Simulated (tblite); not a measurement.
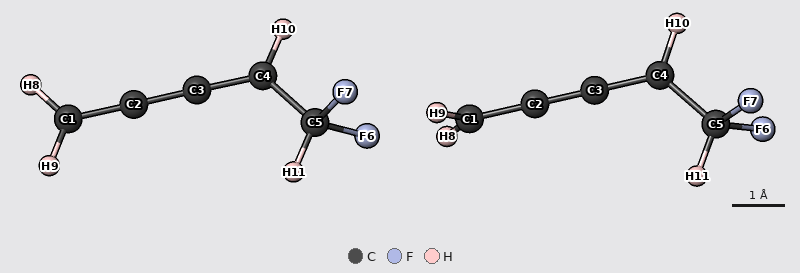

Two geometries of C$_{5}$H$_{4}$F$_{2}$, drawn at one scale. One is the start of a relaxation, the other its converged end. A ball-and-stick model, seen at a tilt.

These are results of GFN2-xTB geometry optimisation, gas phase in tblite 0.8.0, not measurements. 

Which of the two is the end point?

Answer. The left one is the relaxed one. H8 moves most after the best rigid fit: 1.18 Å. By element the largest moves are H 1.18 Å, F 0.26 Å, C 0.19 Å. Near-neighbour distances that change, for instance: C2–C3 1.193 → 1.259 Å, C4–C5 1.486 → 1.497 Å, C4–H10 1.091 → 1.081 Å, C3–C4 1.304 → 1.311 Å. Among the angles between lasting bonds that change: C3–C4–C5 125.8° → 122.4°, C3–C4–H10 119.3° → 122.1°. The energy falls by 212.1 kJ/mol in 60 geometry steps. Cost: 0.41 s on 1 thread of Arm Neoverse N1, on a shared host.
